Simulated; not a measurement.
Single-point calculation of RaF2

The run: single-point calculation of RaF2 (Fm-3m, 3 atoms in the cell). Method and program: DFT PBE, scalar-relativistic, plane waves, PAW, no spin polarisation.

The structure was built on a prototype by a generator; it need not be a known phase.

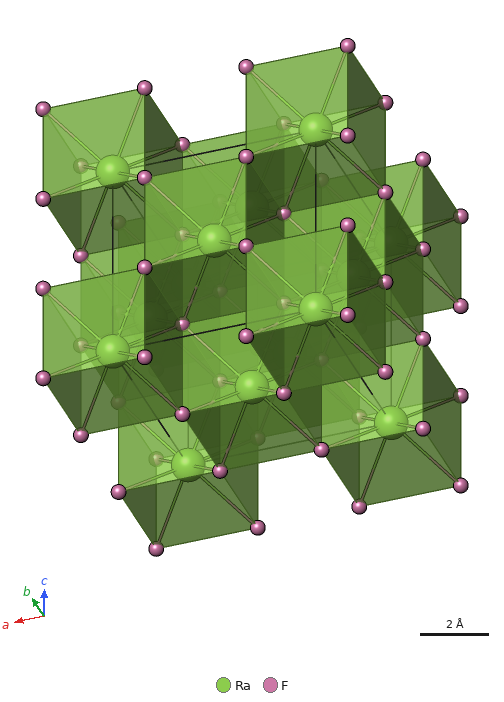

**Figure 1.** The structure as given in the input (polyhedral view of the cell 4 times as large as that of the calculation, set on its symmetry axes, seen at an oblique angle; polyhedra are completed across the faces of the cell).

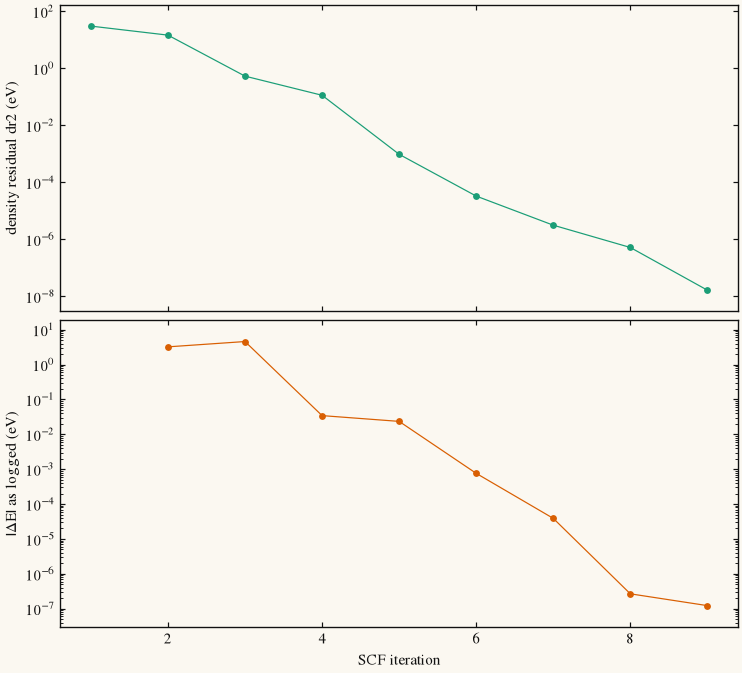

**Figure 2.** Convergence of the self-consistent field: density residual dr2 and size of the energy change against the SCF iteration. The residual falls at every step.

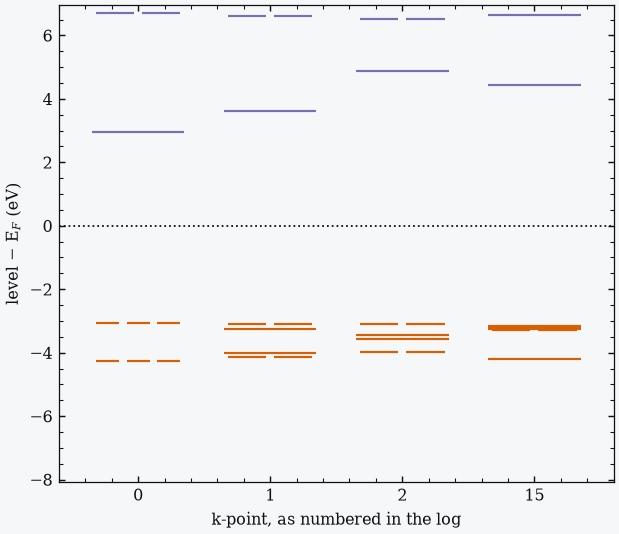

**Figure 3.** Kohn–Sham levels near the Fermi level (dotted) at the few k-points that the log prints; levels within 0.02 eV of each other stand side by side. Among these points the highest filled and lowest empty levels are 6.04 eV apart; the gap on the full mesh, 5.93 eV, has an edge at a point that isn't printed.

The input that produced these results follows, with the program's output.

### Input file
```yaml
crystal:
  lattice:
    - [0.0, 3.2314830523, 3.2314830523]
    - [3.2314830523, 0.0, 3.2314830523]
    - [3.2314830523, 3.2314830523, 0.0]
  atoms:
    - { symbol: Ra, position: [0.0, 0.0, 0.0] }
    - { symbol: F, position: [0.25, 0.25, 0.25] }
    - { symbol: F, position: [0.75, 0.75, 0.75] }
basis:
  ecutwfc: 600
  ecutrho_ratio: 5
kpoints:
  mp_grid: { grid: [6, 6, 6] }
hamiltonian:
  xc: pbe
scf:
  occupations: { method: gaussian, width: 0.1 }
output:
  forces: true
  stress: true
  eigenvalues: true
```

Launch command:
```bash
dft run input.yaml --threads 2 --pin off --max-ram 5632MiB --backend cpu --events-out ev --progress --plain --runs-dir out
```

### What the program printed
```
Engine: dft, aarch64-unknown-linux-gnu
Pseudopotentials: kind: paw
Pseudopotential: Ra, paw, valence charge 20, recommended cutoff 540 eV (normal), Ra.paw
Pseudopotential: F, paw, valence charge 7, recommended cutoff 420 eV (normal), F.paw
Functional definition: PBE
  parameter kappa = 0.804
  parameter beta = 0.06672455060314922
  exchange = pbe_x(kappa = kappa, mu = beta*pi^2/3)
  correlation = pbe_c(beta = beta)
Crystal: 3 atoms, lattice volume = 67.489 Å³
Basis set: ecut = 600 eV, 2229 PW (Γ), exchange–correlation on 90×90×90 points (8 copies of the dense FFT grid, shifted against one another)
Bands: 21, of which v1, the nominal top of the filled ones, is band 17 counted from 1 (16 counted from 0)
Symmetry: 48 space group operations
Space group: Fm-3m (ITA 225), of the structure as read, at distance tolerance 4.1e-5 Å
k-points: 16 of 216
Non-local potential: Ra, projectors of the file, l = 0: 3, l = 1: 3, l = 2: 3, l = 3: 3
Non-local potential: F, projectors of the file, l = 0: 2, l = 1: 2, l = 2: 1
PAW form: soft (Blöchl's): semilocal exchange-correlation on the pseudo side does not see the compensation charge
PAW one-centre angular grid: Ra, 590 points (default); XC on 64 Gauss nodes
PAW one-centre angular grid: F, 110 points (default); XC on 64 Gauss nodes
Initial density: superposition of atomic densities (chi_scale 0.1, normalization cell, long waves kept (reshape's long-wave potential 0.00 eV rms))
Initial wavefunctions: pseudopotential atomic-orbital guess
Functional: x = pbe(κ = 0.804, μ = 0.2195149727645171), c = pbe(β = 0.06672455060314922)
SCF iter   1: F=—  HF=-16988.567223 eV  |F-HF|=—  |Δ(HF+E_count)|=         —  Δρ=2.17e-1  dr2=3.05e1  ethr=3.10e-3  ⟨swp⟩=9.3  Hψ=2210  notcnv=0
preconditioner: auto → none  [insulator: Δε(μ)=2.308 eV  Ē_g=12.713 eV  σ=0.100 eV  W_gap=1.00  n_scr=14 (ndim 8)  ℏωp=21.2 eV  f_vac=0.034  D(μ)=0.00/eV (n_scr^D=0)  ε∞_Penn≈3.8]
SCF iter   2: F=—  HF=-16985.350410 eV  |F-HF|=—  |Δ(HF+E_count)|=    3.22e0  Δρ=1.84e-1  dr2=1.47e1  ethr=3.10e-3  ⟨swp⟩=5.7  Hψ=1118  notcnv=0
SCF iter   3: F=—  HF=-16980.783937 eV  |F-HF|=—  |Δ(HF+E_count)|=    4.57e0  Δρ=2.92e-2  dr2=5.35e-1  ethr=3.10e-3  ⟨swp⟩=4.2  Hψ=877  notcnv=0
SCF iter   4: F=—  HF=-16980.749514 eV  |F-HF|=—  |Δ(HF+E_count)|=   3.44e-2  Δρ=1.56e-2  dr2=1.14e-1  ethr=1.57e-3  ⟨swp⟩=3.2  Hψ=755  notcnv=0
SCF iter   5: F=—  HF=-16980.726041 eV  |F-HF|=—  |Δ(HF+E_count)|=   2.35e-2  Δρ=1.29e-3  dr2=9.67e-4  ethr=3.36e-4  ⟨swp⟩=2.0  Hψ=620  notcnv=0
SCF iter   6: F=—  HF=-16980.726802 eV  |F-HF|=—  |Δ(HF+E_count)|=   7.61e-4  Δρ=2.96e-4  dr2=3.31e-5  ethr=2.84e-6  ⟨swp⟩=2.0  Hψ=508  notcnv=0
SCF iter   7: F=—  HF=-16980.726841 eV  |F-HF|=—  |Δ(HF+E_count)|=   3.90e-5  Δρ=6.75e-5  dr2=3.15e-6  ethr=9.72e-8  ⟨swp⟩=2.1  Hψ=488  notcnv=0
SCF iter   8: F=—  HF=-16980.726841 eV  |F-HF|=—  |Δ(HF+E_count)|=   2.68e-7  Δρ=2.74e-5  dr2=5.20e-7  ethr=9.28e-9  ⟨swp⟩=2.5  Hψ=507  notcnv=0
SCF iter   9: F=-16980.726841 eV  HF=-16980.726841 eV  |F-HF|=1.37e-8  |Δ(HF+E_count)|=   1.23e-7  Δρ=4.60e-6  dr2=1.65e-8  ethr=2.94e-10  ⟨swp⟩=9.6  Hψ=2044  notcnv=0
SCF 1 converged in 9 iterations: F = -16980.726841 eV  dr2 = 1.65e-8
  greatest PAW one-centre occupation: 0.994 electrons in one spin orbital (limit 2), on the Ra atom at site 0 (counted from 0), in its partial waves of l = 2
SCF converged after 9 iterations
Free energy (F): -16980.726841 eV
Harris-Foulkes:  -16980.726841 eV  (|F-HF|=1.37e-8)
Internal energy: -16980.726841 eV  (E = F + TS)
E sigma→0 (E₀):  -16980.726841 eV
Fermi energy:    7.250278 eV
--- Per-component energies (eV) ---
  E_band       = -614.295620
  E_kinetic    = 739.102155
  E_local      = -4170.105263  (includes V_loc(G=0)·N_el)
  E_nonlocal   = 632.119361
  E_hartree    = 1570.017713
  E_xc         = -759.986695
  E_vxc        = -401.830655  (∫ρ·V_xc dr)
  E_paw        = -11829.038866  (= ΣΔE_a)
  E_vpaw       = -553.612774  (= ΣTr[D̂ρ^β])
  E_aug_tail   = 0.000395  (compensation charges beyond the density's cutoff)
  E_ewald      = -3162.835641
  E_smearing   = -0.000000  (= −TS)
  E_closure    = -0.000000  (closes the sum)
  Σ components = -16980.726841   (vs F -16980.726841, Δ=0.00e0)
--- Forces (eV/Å), atoms counted from 1 ---
  atom   1  Ra    -0.00000000     0.00000000    -0.00000000
  atom   2  F      0.00000000     0.00000000    -0.00000000
  atom   3  F      0.00000000    -0.00000000    -0.00000000
  max |Σ_I F_I| component: 1.62e-17 eV/Å
--- Stress (GPa, compression-positive) ---
       -0.452108      -0.000000      -0.000000
       -0.000000      -0.452108       0.000000
        0.000000      -0.000000      -0.452108
  P = ⅓ Tr σ = -0.4521 GPa (-4.521 kbar)
--- Band table (eV; the first three rows and the last of 16) ---
  k-point 0: bands = ["-54.5172", "-54.5172", "-54.5125", "-54.5125", "-54.5125", "-20.6304", "-14.6838", "-14.6119", "-2.1944", "-2.1944", "-2.1944", "3.0007", "3.0007", "3.0007", "4.1776", "4.1776", "4.1776", "10.2143", "13.9503", "13.9503", "15.8869"]
  k-point 1: bands = ["-54.5172", "-54.5172", "-54.5125", "-54.5125", "-54.5125", "-20.6106", "-14.7092", "-14.6289", "-2.2733", "-2.2430", "-2.2430", "3.0983", "3.0983", "3.2535", "3.9971", "4.1652", "4.1652", "10.8549", "13.8545", "13.8545", "15.4966"]
  k-point 2: bands = ["-54.5172", "-54.5172", "-54.5125", "-54.5125", "-54.5125", "-20.5705", "-14.7549", "-14.6689", "-2.4134", "-2.3353", "-2.3353", "3.2700", "3.2700", "3.6751", "3.8030", "4.1640", "4.1640", "12.1363", "13.7525", "13.7525", "14.4646"]
  k-point 15: bands = ["-54.5172", "-54.5172", "-54.5125", "-54.5124", "-54.5124", "-20.5230", "-14.7951", "-14.7280", "-2.6597", "-2.5171", "-2.2579", "3.0504", "3.9612", "3.9804", "3.9986", "4.0347", "4.0835", "11.6902", "13.8877", "14.6052", "15.0867"]
```

### Results in brief

```csv
quantity,value
outcome,converged
space group (tolerance 0.01 Å),Fm-3m (225)
electrons treated,34
free energy,−16980.7268 eV
Fermi energy,7.250 eV
gap on the k-point mesh,5.93 eV
pressure,−0.45 GPa
largest force (length of the vector),under 0.001 eV/Å
hardware,"2 threads of Arm Neoverse V2, 24 GiB of memory available, shared host"
wall time,1.7 s (CPU time 3.2 s)
peak memory,0.46 GiB
```

### Remarks

Spin–orbit coupling is left out, which matters for Ra.
